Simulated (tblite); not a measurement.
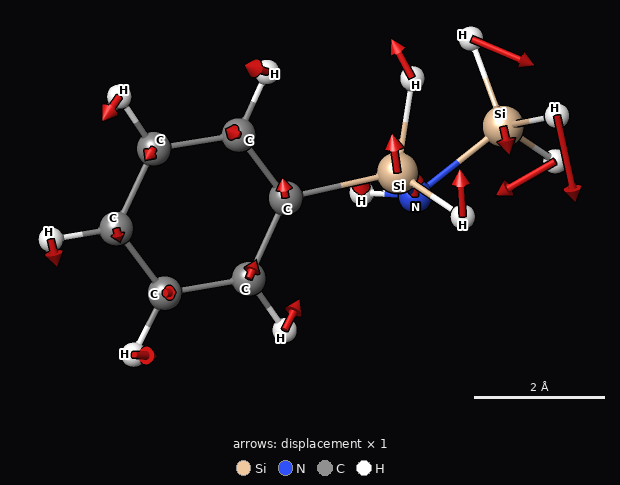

This is a relaxation of C$_{6}$H$_{11}$NSi$_{2}$. The starting structure is drawn; red arrows show the displacements, at their true length. The two geometries are superimposed by the best rigid fit.

The picture is a ball-and-stick view, seen at a tilt.

Level of theory: GFN2-xTB geometry optimisation, gas phase in tblite 0.8.0. 

> Atoms of which element are displaced furthest, and by how much?

Hydrogen: up to 1.50 Å, against 0.67 Å for silicon.

> What did the optimiser do to the structure, and how much energy did it gain?

An H atom moves most after the best rigid fit: 1.50 Å. By element the largest moves are H 1.50 Å, Si 0.67 Å, N 0.55 Å, C 0.36 Å. Some distances before and after: N–Si 1.804 → 1.731 Å, N–Si 1.782 → 1.731 Å, H–Si 1.494 → 1.462 Å, C–Si 1.854 → 1.885 Å. Among the angles between lasting bonds that change: Si–N–Si 105.1° → 127.8°, N–Si–H 113.6° → 105.5°, N–Si–C 112.6° → 106.8°. The energy falls by 0.550 eV in 176 geometry steps.

Timing: the GFN2-xTB geometry optimisation behind this (20 atoms in its input) needed 1.4 s (wall time) on one thread of Arm Neoverse V2, with a peak memory of 0.18 GiB. The host was shared with other jobs.
